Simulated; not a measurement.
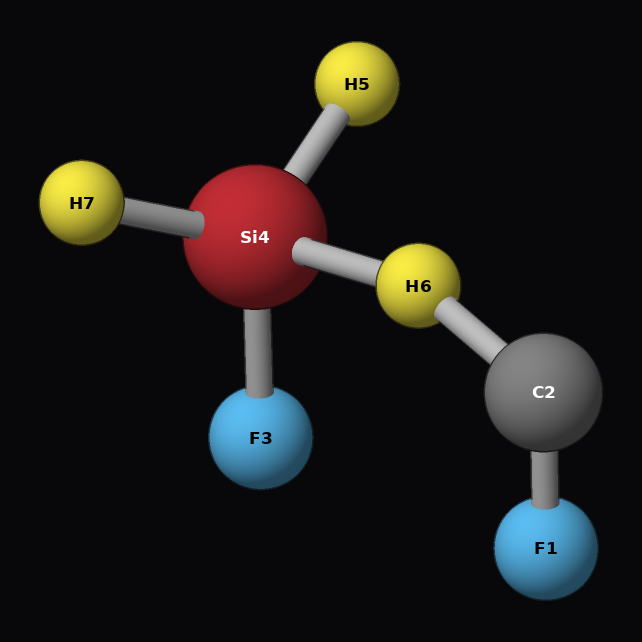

The questions are on Mulliken charges. State: charge +1, singlet. The geometry was computed by an optimisation with PBE0-D4/def2-TZVP. No frequency run is at hand to confirm it as a minimum. Method: RKS PBE0-D4/def2-TZVP.

### Which atom carries the highest charge (most positive or least negative)?

Si4 (0.47 e).

### And the lowest?

F3 (−0.21 e).

List the Mulliken charges.

```csv
atom,value (e)
F1,0.13
C2,0.27
F3,−0.21
Si4,0.47
H5,0.11
H6,0.11
H7,0.11
```

Mulliken values depend strongly on the basis set and can even reverse the polarity of a bond.

Time and hardware: the PBE0-D4/def2-TZVP run behind this (7 atoms in its input) took 2.1 min of wall time on 2 threads of Intel Xeon 6975P-C. The host was shared, so the time is rough. The program was a development build.
